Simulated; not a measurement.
# N2 on Zr(0001), fcc start, 2x2 cell: work function, bands and core levels

Aim: how the adsorbate changes the work function, the valence spectrum and the core levels in N2 on Zr(0001), fcc start, 2x2 cell.

Main program and level: unnamed code; DFT, PBE, plane-wave PAW, default files, scalar-relativistic.

## Step 1: The starting structure

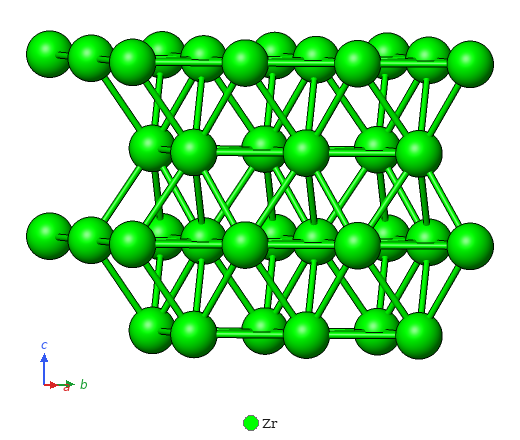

The starting structure, seen from the side, with the c axis up (zirconium green). 2×3×1 cells are drawn. Some periodic images of atoms are drawn too.

The cell holds 4 atoms: 4 Zr. Its edges and angles: a = 3.230 Å, b = 3.230 Å, c = 22.755 Å, α = 90.0°, β = 90.0°, γ = 60.0°. It derives from Zr. Vacuum lies along c.

## Step 2: The clean face

The clean face is the reference for what the added atoms change.

input.yaml reads:

```yaml
crystal:
  lattice:
    - [3.23, 0.0, 0.0]
    - [1.615, 2.7972620542, 0.0]
    - [0.0, 0.0, 22.755]
  atoms:
    - { symbol: Zr, position: [0.0, 0.0, 0.670402109] }
    - { symbol: Zr, position: [0.666666667, 0.666666667, 0.556800703] }
    - { symbol: Zr, position: [0.0, 0.0, 0.443199297] }
    - { symbol: Zr, position: [0.666666667, 0.666666667, 0.329597891] }
kpoints:
  mp_grid: { grid: [18, 18, 1] }
scf:
  occupations: { method: fermi_dirac, width: 0.05 }
  n_extra_bands: 12
hamiltonian:
  xc: pbe
  pseudopotentials: { kind: paw }
output:
  forces: true
  write_potential: true
  volumetric_format: []
  dos:
    projected: true
    de: 0.05
    e_range: [-30, 12]
    method: { smearing: { sigma: 0.1, scheme: gaussian } }
efield:
  axis: 3
  dipole_correction: true
relax:
  f_tol: 0.03
  max_steps: 50
  constraints: [{ sites: [2, 3] }]
```

Run with:

```
$ dft run input.yaml --threads 8 --pin off --max-ram 20480MiB --backend cpu --events-out ev --progress --plain --runs-dir out
```

Numbers of over 12 decimals in the logs are rounded to 6 here.

What it wrote:

```text
scf.n_extra_bands = 12 over 24 filled bands (N_el = 48.0): the run solves 36 bands
Engine: dft, aarch64-unknown-linux-gnu
Pseudopotentials: kind: paw
Pseudopotential: Zr, paw, valence charge 12, recommended cutoff 420 eV (normal), Zr.paw
Functional definition: PBE
  parameter kappa = 0.804
  parameter beta = 0.066725
  exchange = pbe_x(kappa = kappa, mu = beta*pi^2/3)
  correlation = pbe_c(beta = beta)
Crystal: 4 atoms, lattice volume = 205.595 Å³
Basis set: ecut = 420 eV, 4109 PW (Γ), exchange–correlation on 48×48×320 points (8 copies of the dense FFT grid, shifted against one another)
Bands: 36, of which v1, the nominal top of the filled ones, is band 24 counted from 1 (23 counted from 0)
Symmetry: 6 space group operations
k-points: 37 of 324 (time reversal used)
Non-local potential: Zr, projectors of the file, l = 0: 3, l = 1: 2, l = 2: 2, l = 3: 2
PAW form: soft (Blöchl's): semilocal exchange-correlation on the pseudo side does not see the compensation charge
PAW one-centre angular grid: Zr, 590 points (default); XC on 64 Gauss nodes
Initial density: superposition of atomic densities (neutral atoms: chi_scale 0, normalization atom), corrected by the library's trained network
Initial wavefunctions: pseudopotential atomic-orbital guess
Functional: x = pbe(κ = 0.804, μ = 0.219515), c = pbe(β = 0.066725)
SCF iter   1: F=—  HF=-16733.460048 eV  |F-HF|=—  |Δ(HF+E_count)|=         —  Δρ=5.03e-3  dr2=5.61e-1  ethr=1.77e-3  p=0.000 e·Å  D=6.24e-14 V/Å  ΔV_dip=-0.00 eV  dr2_dipole=1.52e-5  V_vac-E_F(+/−)=4.14/4.14 eV  ⟨swp⟩=5.5  Hψ=5623  notcnv=0  defer=12
efield: sawtooth ramp at fractional position 0.9500 (placed from the atoms, in the widest stretch of the axis that holds none; the zero of the levels goes with the place), width 0.1000; the density the first Hamiltonian is built on has a dipole p = 0.000 e·Å; the dipole correction subtracts the counter field D = 6.24e-14 V/Å, which shifts the + side's vacuum level by -0.00 eV against the − side's; the planar-averaged density in the ramp window peaks in size at 7.5e-5 e/Å³
preconditioner: auto → LDOS  [metal: Δε(μ)=0.020 eV  Ē_g=3.546 eV  σ=0.050 eV  W_gap=0.10  n_scr=14 (ndim 8)  ℏωp=10.4 eV  f_vac=0.462  D(μ)=7.38/eV (n_scr^D=72)  β→1.0]
SCF iter   2: F=—  HF=-16733.448030 eV  |F-HF|=—  |Δ(HF+E_count)|=   1.20e-2  Δρ=1.31e-3  dr2=9.06e-3  ethr=1.17e-3  p=0.000 e·Å  D=1.84e-5 V/Å  ΔV_dip=-0.00 eV  dr2_dipole=1.40e-5  V_vac-E_F(+/−)=4.16/4.16 eV  ⟨swp⟩=1.4  Hψ=1648  notcnv=0  defer=34
SCF iter   3: F=—  HF=-16733.448413 eV  |F-HF|=—  |Δ(HF+E_count)|=   3.83e-4  Δρ=4.71e-4  dr2=3.19e-3  ethr=1.89e-5  p=0.000 e·Å  D=2.74e-6 V/Å  ΔV_dip=-0.00 eV  dr2_dipole=2.43e-7  V_vac-E_F(+/−)=4.17/4.17 eV  ⟨swp⟩=2.4  Hψ=1897  notcnv=0  defer=76
SCF iter   4: F=—  HF=-16733.448494 eV  |F-HF|=—  |Δ(HF+E_count)|=   8.05e-5  Δρ=1.88e-4  dr2=2.17e-4  ethr=6.64e-6  p=-0.000 e·Å  D=-2.79e-6 V/Å  ΔV_dip=0.00 eV  dr2_dipole=1.57e-8  V_vac-E_F(+/−)=4.17/4.17 eV  ⟨swp⟩=1.0  Hψ=1254  notcnv=0  defer=76
iter 5 did not close the SCF: its close was put off for the readings that it lacked (scf_convergence_deferred on its scf_iter line)
SCF iter   5: F=-16733.448502 eV  HF=-16733.448500 eV  |F-HF|=1.80e-6  |Δ(HF+E_count)|=   6.88e-6  Δρ=6.21e-5  dr2=1.18e-5  ethr=4.51e-7  p=-0.000 e·Å  D=-1.94e-6 V/Å  ΔV_dip=0.00 eV  dr2_dipole=9.77e-9  V_vac-E_F(+/−)=4.17/4.17 eV  ⟨swp⟩=2.1  Hψ=1652  notcnv=0  defer=76
SCF iter   6: F=-16733.448506 eV  HF=-16733.448506 eV  |F-HF|=3.81e-7  |Δ(HF+E_count)|=   5.38e-6  Δρ=2.08e-5  dr2=1.88e-6  ethr=2.45e-8  p=-0.000 e·Å  D=-9.55e-7 V/Å  ΔV_dip=0.00 eV  dr2_dipole=1.60e-9  V_vac-E_F(+/−)=4.17/4.17 eV  ⟨swp⟩=12.5  Hψ=10880  notcnv=0
WARN: efield: at this solve's end the planar-averaged density reaches 1.23e-5 e/Å³ inside the ramp window [0.9061, 0.0939] (bound 1e-5 e/Å³); the window's nearer edge stands 5.36 Å from this solve's nearest atom along the axis. Its work functions, free energy, forces, stress, dipole, levels and responses can be off, and this figure does not tell by how much. A short vacuum, a low `basis.ecutwfc` or `basis.ecutrho_ratio` and negative occupations (`scf.occupations.method`) can put density there. See the manual's quickstart, § The vacuum guard
SCF 1 converged in 6 iterations: F = -16733.448506 eV  dr2 = 1.88e-6
  greatest PAW one-centre occupation: 0.996 electrons in one spin orbital (limit 2), on the Zr atom at site 3 (counted from 0), in its partial waves of l = 0
relax step   1: F+E_penalty+E_count = -16733.44850620 eV  Δ(F+E_penalty+E_count) = +0.000e0 eV  max|allowed force component| = 6.210e-1 eV/Å  Δτ_max = 0.0000 Å  (6 SCF iters, dr2 threshold 2.25e-5 eV, accepted)
Initial density: handed on by an earlier stage of this run
Initial wavefunctions: those handed on with the density
SCF iter   1: F=—  HF=-16733.588638 eV  |F-HF|=—  |Δ(HF+E_count)|=         —  Δρ=8.11e-3  dr2=1.67e0  ethr=3.10e-3  p=-0.000 e·Å  D=-1.32e-6 V/Å  ΔV_dip=0.00 eV  dr2_dipole=1.89e-1  V_vac-E_F(+/−)=4.16/4.16 eV  ⟨swp⟩=3.8  Hψ=3386  notcnv=0  defer=66
efield: sawtooth ramp at fractional position 0.9500 (handed on by an earlier solve), width 0.1000; the density the first Hamiltonian is built on has a dipole p = -0.000 e·Å; the dipole correction subtracts the counter field D = -1.32e-6 V/Å, which shifts the + side's vacuum level by +0.00 eV against the − side's; the planar-averaged density in the ramp window peaks in size at 1.3e-5 e/Å³
preconditioner: auto → LDOS  [metal: Δε(μ)=0.012 eV  Ē_g=3.621 eV  σ=0.050 eV  W_gap=0.06  n_scr=14 (ndim 8)  ℏωp=10.4 eV  f_vac=0.468  D(μ)=6.92/eV (n_scr^D=58)  β→1.0]
SCF iter   2: F=—  HF=-16733.496096 eV  |F-HF|=—  |Δ(HF+E_count)|=   9.25e-2  Δρ=4.90e-3  dr2=2.39e-1  ethr=3.10e-3  p=0.011 e·Å  D=1.01e-2 V/Å  ΔV_dip=-0.23 eV  dr2_dipole=4.12e-2  V_vac-E_F(+/−)=3.95/4.18 eV  ⟨swp⟩=2.1  Hψ=2208  notcnv=0  defer=74
SCF iter   3: F=—  HF=-16733.477907 eV  |F-HF|=—  |Δ(HF+E_count)|=   1.82e-2  Δρ=1.97e-3  dr2=5.40e-2  ethr=4.98e-4  p=0.005 e·Å  D=4.81e-3 V/Å  ΔV_dip=-0.11 eV  dr2_dipole=9.21e-3  V_vac-E_F(+/−)=4.08/4.19 eV  ⟨swp⟩=2.6  Hψ=2081  notcnv=0  defer=74
SCF iter   4: F=—  HF=-16733.472886 eV  |F-HF|=—  |Δ(HF+E_count)|=   5.02e-3  Δρ=4.36e-4  dr2=5.42e-3  ethr=1.13e-4  p=0.005 e·Å  D=4.41e-3 V/Å  ΔV_dip=-0.10 eV  dr2_dipole=2.12e-3  V_vac-E_F(+/−)=4.09/4.19 eV  ⟨swp⟩=2.3  Hψ=1855  notcnv=0  defer=74
[...]
SCF iter   3: F=—  HF=-16733.493828 eV  |F-HF|=—  |Δ(HF+E_count)|=   3.51e-3  Δρ=7.23e-4  dr2=4.08e-3  ethr=1.16e-4  p=0.001 e·Å  D=1.27e-3 V/Å  ΔV_dip=-0.03 eV  dr2_dipole=1.04e-4  V_vac-E_F(+/−)=4.16/4.19 eV  ⟨swp⟩=2.0  Hψ=1980  notcnv=0  defer=73
SCF iter   4: F=—  HF=-16733.493109 eV  |F-HF|=—  |Δ(HF+E_count)|=   7.20e-4  Δρ=2.02e-4  dr2=1.56e-4  ethr=8.51e-6  p=0.001 e·Å  D=8.64e-4 V/Å  ΔV_dip=-0.02 eV  dr2_dipole=3.19e-5  V_vac-E_F(+/−)=4.17/4.19 eV  ⟨swp⟩=2.1  Hψ=1970  notcnv=0  defer=75
SCF iter   5: F=-16733.493143 eV  HF=-16733.493151 eV  |F-HF|=8.34e-6  |Δ(HF+E_count)|=   4.28e-5  Δρ=6.62e-5  dr2=1.64e-5  ethr=3.68e-8  p=0.001 e·Å  D=6.28e-4 V/Å  ΔV_dip=-0.01 eV  dr2_dipole=1.21e-6  V_vac-E_F(+/−)=4.17/4.18 eV  ⟨swp⟩=14.5  Hψ=11632  notcnv=0
WARN: efield: at this solve's end the planar-averaged density reaches 1.04e-5 e/Å³ inside the ramp window [0.9048, 0.0927] (bound 1e-5 e/Å³); the window's nearer edge stands 5.39 Å from this solve's nearest atom along the axis. Its work functions, free energy, forces, stress, dipole, levels and responses can be off, and this figure does not tell by how much. A short vacuum, a low `basis.ecutwfc` or `basis.ecutrho_ratio` and negative occupations (`scf.occupations.method`) can put density there. See the manual's quickstart, § The vacuum guard
SCF 3 converged in 5 iterations: F = -16733.493143 eV  dr2 = 1.64e-5
relax step   3: F+E_penalty+E_count = -16733.49314299 eV  Δ(F+E_penalty+E_count) = -2.055e-2 eV  max|allowed force component| = 6.888e-2 eV/Å  Δτ_max = 0.0614 Å  (5 SCF iters, dr2 threshold 1.77e-5 eV, accepted)
SCF iter   1: F=—  HF=-16733.494418 eV  |F-HF|=—  |Δ(HF+E_count)|=         —  Δρ=6.57e-4  dr2=1.44e-2  ethr=2.00e-4  p=0.001 e·Å  D=6.28e-4 V/Å  ΔV_dip=-0.01 eV  dr2_dipole=3.05e-3  V_vac-E_F(+/−)=4.17/4.18 eV  ⟨swp⟩=2.2  Hψ=2245  notcnv=0  defer=72
efield: sawtooth ramp at fractional position 0.9488 (handed on by an earlier solve), width 0.1000; the density the first Hamiltonian is built on has a dipole p = 0.001 e·Å; the dipole correction subtracts the counter field D = 6.28e-4 V/Å, which shifts the + side's vacuum level by -0.01 eV against the − side's; the planar-averaged density in the ramp window peaks in size at 1.0e-5 e/Å³
preconditioner: auto → LDOS  [metal: Δε(μ)=0.013 eV  Ē_g=3.573 eV  σ=0.050 eV  W_gap=0.07  n_scr=14 (ndim 8)  ℏωp=10.4 eV  f_vac=0.465  D(μ)=7.40/eV (n_scr^D=72)  β→1.0]
SCF iter   2: F=—  HF=-16733.493860 eV  |F-HF|=—  |Δ(HF+E_count)|=   5.57e-4  Δρ=3.31e-4  dr2=9.55e-4  ethr=3.00e-5  p=0.001 e·Å  D=1.10e-3 V/Å  ΔV_dip=-0.02 eV  dr2_dipole=1.00e-6  V_vac-E_F(+/−)=4.16/4.18 eV  ⟨swp⟩=1.0  Hψ=1628  notcnv=0  defer=72
SCF iter   3: F=—  HF=-16733.493821 eV  |F-HF|=—  |Δ(HF+E_count)|=   3.93e-5  Δρ=1.34e-4  dr2=1.77e-4  ethr=1.99e-6  p=0.001 e·Å  D=8.84e-4 V/Å  ΔV_dip=-0.02 eV  dr2_dipole=2.48e-6  V_vac-E_F(+/−)=4.16/4.18 eV  ⟨swp⟩=2.1  Hψ=1839  notcnv=0  defer=72
SCF iter   4: F=—  HF=-16733.493797 eV  |F-HF|=—  |Δ(HF+E_count)|=   2.43e-5  Δρ=2.85e-5  dr2=8.63e-6  ethr=3.69e-7  p=0.001 e·Å  D=9.43e-4 V/Å  ΔV_dip=-0.02 eV  dr2_dipole=9.18e-7  V_vac-E_F(+/−)=4.16/4.18 eV  ⟨swp⟩=2.2  Hψ=1732  notcnv=0  defer=72
SCF iter   5: F=—  HF=-16733.493673 eV  |F-HF|=—  |Δ(HF+E_count)|=   1.24e-4  Δρ=8.75e-6  dr2=3.06e-7  ethr=1.80e-8  p=0.001 e·Å  D=9.68e-4 V/Å  ΔV_dip=-0.02 eV  dr2_dipole=4.28e-10  V_vac-E_F(+/−)=4.16/4.18 eV  ⟨swp⟩=1.7  Hψ=1507  notcnv=0  defer=72
SCF iter   6: F=-16733.493673 eV  HF=-16733.493673 eV  |F-HF|=4.25e-9  |Δ(HF+E_count)|=   9.12e-8  Δρ=2.43e-6  dr2=2.10e-8  ethr=2.08e-10  p=0.001 e·Å  D=9.75e-4 V/Å  ΔV_dip=-0.02 eV  dr2_dipole=1.40e-9  V_vac-E_F(+/−)=4.16/4.18 eV  ⟨swp⟩=12.7  Hψ=9098  notcnv=0
WARN: efield: at this solve's end the planar-averaged density reaches 1.02e-5 e/Å³ inside the ramp window [0.9048, 0.0927] (bound 1e-5 e/Å³); the window's nearer edge stands 5.39 Å from this solve's nearest atom along the axis. Its work functions, free energy, forces, stress, dipole, levels and responses can be off, and this figure does not tell by how much. A short vacuum, a low `basis.ecutwfc` or `basis.ecutrho_ratio` and negative occupations (`scf.occupations.method`) can put density there. See the manual's quickstart, § The vacuum guard
SCF 4 converged in 6 iterations: F = -16733.493673 eV  dr2 = 2.10e-8
relax step   4: F+E_penalty+E_count = -16733.49367286 eV  Δ(F+E_penalty+E_count) = -5.299e-4 eV  max|allowed force component| = 2.473e-2 eV/Å  Δτ_max = 0.0110 Å  (6 SCF iters, accepted)
NSCF: frozen V_eff on 37 k-points
the band table was solved once a step of the walk had ended and its energy, with any forces and stress, was formed, with the checks that follow a solve (6172 applications of the Hamiltonian). They found nothing against the state; the energy, forces and stress were not computed again (output.eigenvalues in the input reference)
WARN: The output density's exchange-correlation potential varies sharply where the density is thin. Do not read a vacuum level from v_tot or v_xc, or from such a field of the output density. On a cell that repeats whose density bears no net charge and no dipole along the vacuum's axis use v_es (v_loc + v_h of the components); under efield.dipole_correction with no amplitude use v_es + v_field, which holds any externa [...]
SCF converged after 6 iterations
Free energy (F): -16733.493673 eV
Harris-Foulkes:  -16733.493673 eV  (|F-HF|=4.25e-9)
Internal energy: -16733.434026 eV  (E = F + TS)
E sigma→0 (E₀):  -16733.463850 eV
Entropy (-TS):   -0.059646 eV (-14.912 meV/atom)
Fermi energy:    4.185520 eV
Dipole field:    D = 0.001024 V/Å  (p = 0.001164 e·Å, saw-weighted, corrected)
Work function:   Φ+ = 4.1589 eV   Φ− = 4.1823 eV
Levels:          The Fermi level and band energies are counted from a zero that moves with the ramp; work functions are not
Vacuum region:   at the solve's end the planar-averaged density reaches 1.02e-5 e/Å³ inside the ramp window [0.9048, 0.0927] (bound 1e-5 e/Å³)
--- Per-component energies (eV) ---
  E_band       = -857.750131
  E_kinetic    = 1325.804282
  E_local      = -29614.388515  (includes V_loc(G=0)·N_el)
  E_nonlocal   = 323.541958
  E_hartree    = 14094.151157
  E_xc         = -642.804208
  E_vxc        = -758.561520  (∫ρ·V_xc dr)
  E_paw        = -11816.647275  (= ΣΔE_a)
  E_vpaw       = -322.451349  (= ΣTr[D̂ρ^β])
  E_aug_tail   = 0.000098  (compensation charges beyond the density's cutoff)
  E_efield     = 0.000001  (sawtooth field / dipole correction)
  E_vefield    = -0.001701  (∫n·V_field dr)
  E_ewald      = 9596.908477
  E_smearing   = -0.059646  (= −TS)
  E_closure    = 0.000000  (closes the sum)
  Σ components = -16733.493673   (vs F -16733.493673, Δ=0.00e0)
--- Forces (eV/Å), atoms counted from 1 ---
  atom   1  Zr    -0.00000000     0.00000000     0.00304975
  atom   2  Zr     0.00000000     0.00000000    -0.02472945
  atom   3  Zr     0.00000000     0.00000000    -0.50665539
  atom   4  Zr    -0.00000000    -0.00000000     0.52829765
  max |Σ_I F_I| component: 3.74e-5 eV/Å
--- Band table (eV; the first three rows and the last of 37) ---
  k-point 0: bands = [... 20 lower, 3.9329, 4.2358, 4.7262, 4.8150, 4.9547, 4.9547, 5.0520, 5.0520, ... 8 higher]
  k-point 1: bands = [... 20 lower, 3.8918, 4.2370, 4.6202, 4.6880, 4.9041, 5.0092, 5.0217, 5.1219, ... 8 higher]
  k-point 2: bands = [... 20 lower, 3.7568, 4.1526, 4.3788, 4.4838, 4.6935, 4.8426, 5.1105, 5.2078, ... 8 higher]
  k-point 36: bands = [... 20 lower, 3.1487, 3.3630, 3.4368, 4.2308, 4.2468, 4.2951, 4.3473, 4.4526, ... 8 higher]
--- Relaxed structure (4 steps of the walk, 4 accepted, 0 SCFs on fresh bases) ---
  F+E_penalty+E_count = -16733.49367286 eV   max|allowed force component| = 2.473e-2 eV/Å
  atoms:
    - { symbol: Zr, position: [7.25988054477476e-19, 0, 0.667617] }
    - { symbol: Zr, position: [0.666667, 0.666667, 0.560772] }
    - { symbol: Zr, position: [0.0, 0.0, 0.443199] }
    - { symbol: Zr, position: [0.666667, 0.666667, 0.329598] }
```

The job ended after 13 s (8 threads of Arm Neoverse V1, shared host; peak memory 0.77 GiB).

Step by step:

```
step  energy less that of the first step (eV)  largest force component (eV/Å)
   1                                   0.0000                          0.6210
   2                                  -0.0241                          0.5316
   3                                  -0.0446                          0.0689
   4                                  -0.0452                          0.0247
```

The run keeps the 6 symmetry operations that it works with, so distortions that break them were not tested.

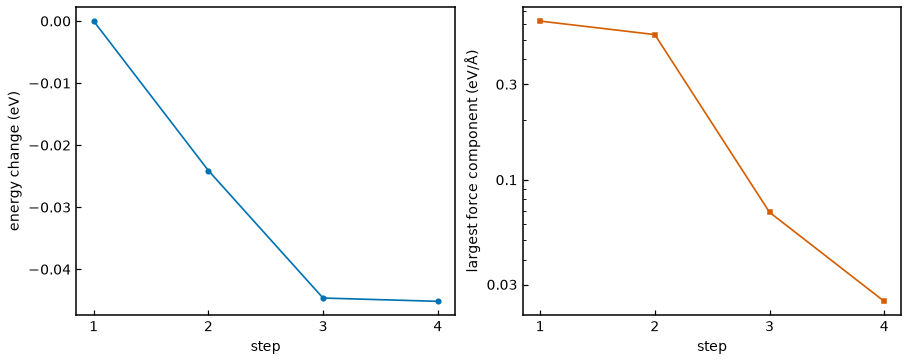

Energy and largest force along the relaxation.

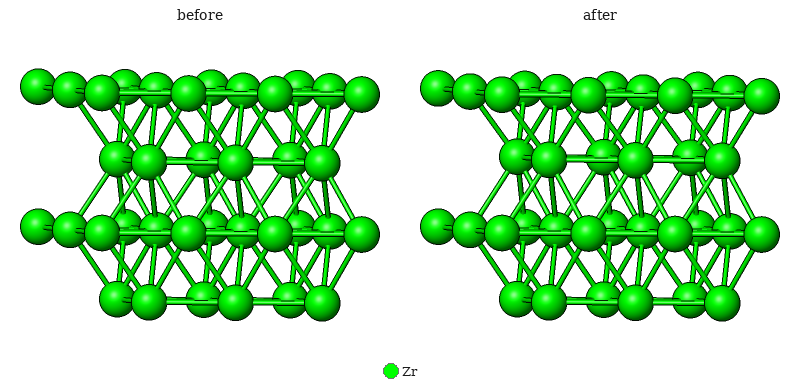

Before and after, at one scale.

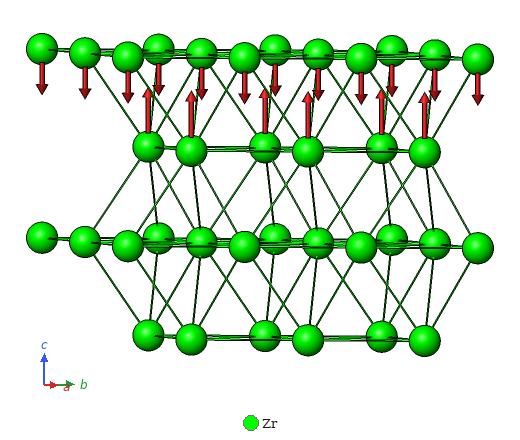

Displacements in the relaxation, exaggerated; the longest in the cell stands for 0.09 Å. 2×3×1 cells are drawn. Some periodic images of atoms are drawn too.

The atoms that moved most (Å):

```
atom     dx     dy      dz  length
 Zr2  0.000  0.000   0.090   0.090
 Zr1  0.000  0.000  -0.063   0.063
```

Numbers from this step:

* free energy: -16733.4937 eV
* energy at zero smearing: -16733.4638 eV
* smearing term TS: 0.05965 eV
* Fermi energy: 4.186 eV
* symmetry operations: 6
* zero of energy: Fermi level
* share of occupied states in no projected shell: 0.0069 of the occupied states in the window
* DOS at the Fermi level: 7.377 states/eV/cell
* work function, upper face: 4.159 eV
* work function, lower face: 4.181 eV

Maxima picked by a test of local sharpness, so broad peaks and shoulders can be missing; peaks within 0.45 eV of a curve's cut are left out. Valence peaks, by row:

| photon energy (eV) | binding energy (eV) | height (% of the maximum within 13 eV) | main shell | its share (%) |
| --- | --- | --- | --- | --- |
| 21.2 | 1.95 | 68.45 | Zr 4d | 99.65 |
| 21.2 | 0.85 | 100 | Zr 4d | 99.72 |
| 21.2 | 0.2 | 77.89 | Zr 4d | 99.65 |
| 150 | 26.8 | 148 | Zr 4p | 99.22 |
| 150 | 2 | 71.32 | Zr 4d | 90.96 |
| 150 | 0.85 | 100 | Zr 4d | 95.2 |
| 150 | 0.2 | 79.44 | Zr 4d | 94.74 |
| 1254 | 26.8 | 464.9 | Zr 4p | 99.75 |
| 1254 | 2 | 71.73 | Zr 4d | 89.44 |
| 1254 | 0.85 | 100 | Zr 4d | 94.29 |
| 1254 | 0.2 | 78 | Zr 4d | 93.38 |
| 1487 | 26.8 | 545.9 | Zr 4p | 99.78 |
| 1487 | 2 | 72.54 | Zr 4d | 87.28 |
| 1487 | 0.85 | 100 | Zr 4d | 93.08 |
| 1487 | 0.2 | 78.13 | Zr 4d | 92 |
| 8048 | 26.8 | 1447 | Zr 4p | 99.81 |
| 8048 | 2.4 | 100 | Zr 5s | 74.92 |
| 8048 | 0.8 | 83.94 | Zr 4d | 47.48 |
| 8048 | 0.2 | 68.99 | Zr 5s | 48.19 |

The planar mean, electrostatic potential oscillates, so the rows of the table below give means over windows of 1 Å about each position, cut where the curve ends. Its maxima inside the range that stand out by 2 % of the span (Å: eV): 8.8: -0.0689, 11.4: 0.223, 13.9: -1.02. Its minima: 7.5: -18.1, 10.1: -17.9, 12.8: -17.8, 15.2: -18.1.

From the Fermi level. Table of planar mean, electrostatic potential by z; means over each step:

```
z (Å)  planar mean, electrostatic potential (eV)
    0                                       4.17
    1                                       4.18
    2                                       4.18
    3                                       4.18
    4                                       4.15
    5                                       3.85
    6                                       1.57
    7                                      -10.9
    8                                      -10.5
    9                                      -2.32
   10                                      -15.2
   11                                      -3.98
   12                                      -6.20
   13                                      -14.0
   14                                      -2.70
   15                                      -14.7
   16                                      -5.74
   17                                       2.77
   18                                       3.99
   19                                       4.14
   20                                       4.16
   21                                       4.16
   22                                       4.16
```

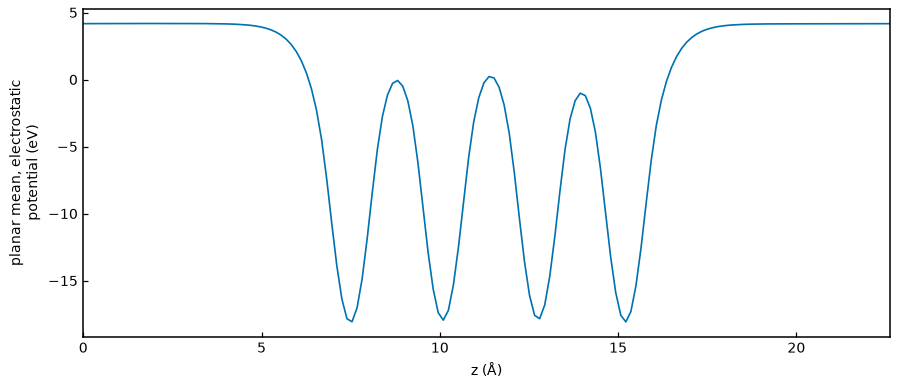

Planar mean, electrostatic potential, plotted against z.

The spectra weight each projected shell by its atomic cross section (Dirac–Hartree–Slater) and angular factor, for linear light with the analyser at 0° from the polarisation. Broadening, on top of any smearing of the DOS itself: a Gaussian of 0.3 eV and a Lorentzian of 0.1 eV plus 0.08 times the binding energy (full widths), Fermi edge at 20 K. Each atom is damped by exp[−depth/(λ cos θ)], θ = 45° from the normal, λ from the universal curve. Curves are cut 10 eV under the photon energy, above any shell that the free atom's threshold puts out of reach, or at the lower edge of the window: 11.2 eV at 21.2 eV, 29.1 eV at 150 eV, 29.1 eV at 1253.6 eV, 29.1 eV at 1486.7 eV and 29.1 eV at 8047.8 eV. Dipole terms alone, which is rough above 3 keV; no background, satellites or final-state effects.

How the area divides among the shells (%):

| shell | 21.2 eV | 150 eV | 1253.6 eV | 1486.7 eV | 8047.8 eV |
| --- | --- | --- | --- | --- | --- |
| Zr 5s | 0.3 | 3.4 | 1.4 | 1.5 | 4.6 |
| Zr 4p | 0.0 | 66.9 | 86.5 | 88.2 | 93.5 |
| Zr 4d | 99.5 | 29.7 | 11.9 | 10.2 | 1.8 |

At the Fermi level the DOS is 7.38 states/eV a cell, and on the broadened curves Zr 4d holds 86 % of the total there.

(Part 1 of 4 ends here.)

[Logs are printed without paths, hosts, clocks, repeated set-up lines and the standing remarks that a program may print on its own settings, such as how far it seeks lower states.]

[Hosts, paths, dates, database ids (printed as entryN), source tags and the programs' standing remarks are cut or masked in the printed files.]

[Maps of the electrostatic potential energy from the program leave out the sawtooth potential of an applied field or a dipole correction, so their vacuum need not be flat; work functions include it.]
